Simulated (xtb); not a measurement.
## Energy and gradient calculation, with input and output: C$_{2}$F$_{2}$S

C$_{2}$F$_{2}$S, computed with GFN-FF (xtb 6.7.1).

The geometry comes from this level: GFN2-xTB.

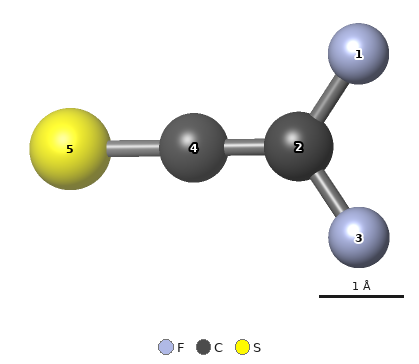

Figure 1. The input geometry (ball-and-stick view, seen at an oblique angle; atoms are numbered from 1 in the order of the input). Bond lengths as drawn: C–C 1.31 Å, C–F 1.34 Å and C–S 1.55 Å.

## Input (mol.xyz)
```
5
C2F2S
F      1.472550    -0.771810     0.321250
C      0.206980    -0.344810     0.347690
F     -0.458530    -0.877240     1.376380
C     -0.304180     0.505830    -0.503760
S     -0.916810     1.488030    -1.541560
```

## File .CHRG
```
0
```

## File .UHF
```
0
```

Launch command:
```bash
xtb mol.xyz --gfnff --grad | tee xtb.out
```

## Log
```
* xtb version 6.7.1
   ID    Z sym.   atoms
    1    9 F      1, 3
    2    6 C      2, 4
    3   16 S      5

           -------------------------------------------------
          |                Calculation Setup                |
           -------------------------------------------------

          program call               : xtb mol.xyz --gfnff --grad
          coordinate file            : mol.xyz
          omp threads                :                     1

          charge from .CHRG file: 0

          ==================== Thresholds ====================
          CN  :   150.00000
          rep :   500.00000
          disp:  2500.00000
          HB1 :   250.00000
          HB2 :   450.00000

          Pauling EN used:
          Z : 6  EN :  2.55
          Z : 9  EN :  3.98
          Z :16  EN :  2.58
          electric field strengths (au): 0.000

           -------------------------------------------------
          |           Force Field Initialization            |
           -------------------------------------------------

          distances ...
          ----------------------------------------
          generating topology and atomic info file ...
          pair mat ...
          computing topology distances matrix with Floyd-Warshall algo ...
          making topology EEQ charges ...
          #fragments for EEQ constrain: 1
          ----------------------------------------
          generating topology and atomic info file ...
          pair mat ...
          computing topology distances matrix with Floyd-Warshall algo ...
          making topology EEQ charges ...
          #fragments for EEQ constrain: 1
          rings ...
          # BATM   4
          # H in HB   0

  atom   neighbors  erfCN metchar sp-hybrid imet pi  qest     coordinates
    1  F       1    0.98   0.00         0    0    1  -0.185    2.782716   -1.458510    0.607075
    2  C       3    2.80   0.00         2    0    1   0.206    0.391136   -0.651596    0.657039
    3  F       1    0.98   0.00         0    0    1  -0.185   -0.866496   -1.657743    2.600981
    4  C       2    1.93   0.00         1    0    1   0.049   -0.574817    0.955880   -0.951968
    5  S       1    0.99   0.00         2    0    1   0.114   -1.732520    2.811969   -2.913126

          #atoms :   5
          #bonds :   4
          #angl  :   4
          #tors  :   1
          #nmol  :   1
          #optfrag :   1
           -------------------------------------------------
          |                   G F N - F F                   |
          |          A general generic force-field          |
          |                  Version 1.0.3                  |
           -------------------------------------------------
          Number of HB bonds (bound hydrogen)     0
          Number of HB bonds (unbound hydrogen)   0
          Number of XB bonds                      0

 E+G (total)                   0 d,  0 h,  0 min,  0.000 sec
 distance/D3 list               ...        0 min,  0.000 sec (  1.420%)
 non bonded repulsion           ...        0 min,  0.000 sec ( 18.686%)
 dCN                            ...        0 min,  0.000 sec (  3.174%)
 EEQ energy and q               ...        0 min,  0.000 sec ( 12.248%)
 D3                             ...        0 min,  0.000 sec ( 14.217%)
 EEQ gradient                   ...        0 min,  0.000 sec (  2.982%)
 bonds                          ...        0 min,  0.000 sec (  8.286%)
 bend and torsion               ...        0 min,  0.000 sec (  9.100%)
 bonded ATM                     ...        0 min,  0.000 sec (  3.704%)
 HB/XB (incl list setup)        ...        0 min,  0.000 sec ( 15.786%)

         :::::::::::::::::::::::::::::::::::::::::::::::::::::
         ::                     SUMMARY                     ::
         :::::::::::::::::::::::::::::::::::::::::::::::::::::
         :: total energy              -0.759197967895 Eh    ::
         :: gradient norm              0.053491412845 Eh/a0 ::
         ::.................................................::
         :: bond energy               -0.779594095162 Eh    ::
         :: angle energy               0.002125325462 Eh    ::
         :: torsion energy             0.000010077015 Eh    ::
         :: repulsion energy           0.047217498880 Eh    ::
         :: electrostat energy        -0.028043363125 Eh    ::
         :: dispersion energy         -0.001811123748 Eh    ::
         :: HB energy                  0.000000000000 Eh    ::
         :: XB energy                  0.000000000000 Eh    ::
         :: bonded atm energy          0.000897712784 Eh    ::
         :: external energy            0.000000000000 Eh    ::
         :: add. restraining           0.000000000000 Eh    ::
         :: total charge              -0.000000000000 e     ::
         :::::::::::::::::::::::::::::::::::::::::::::::::::::

           -------------------------------------------------
          |                Property Printout                |
           -------------------------------------------------

molecular dipole:
                 x           y           z       tot (Debye)
 q only:       -0.522       0.844      -0.875       3.364

           -------------------------------------------------
          | TOTAL ENERGY               -0.759197967895 Eh   |
          | GRADIENT NORM               0.053491412845 Eh/α |
           -------------------------------------------------
########################################################################
[WARNING] Runtime exception occurred
-1- gfnff_setup: Could not read topology file.
########################################################################

------------------------------------------------------------------------
------------------------------------------------------------------------
 total:
 *  cpu-time:     0 d,  0 h,  0 min,  0.002 sec
 * ratio c/w:     1.000 speedup
 SCF:
 *  cpu-time:     0 d,  0 h,  0 min,  0.000 sec
 * ratio c/w:     1.000 speedup
```

## Standard error
```
normal termination of xtb
```

## Summary

```json
{"quantity": "outcome", "value": "converged"}
{"quantity": "total energy", "value": "−0.759198 hartree"}
{"quantity": "dispersion energy", "value": "−0.001811 hartree"}
{"quantity": "largest force", "value": "1.901 eV/Å"}
{"quantity": "dipole moment", "value": "3.36 D"}
{"quantity": "hardware", "value": "1 thread of Intel Xeon @ 2.50GHz (Skylake/Cascade Lake), 96 GiB of memory available, shared host"}
{"quantity": "peak memory", "value": "0.071 GiB"}
```
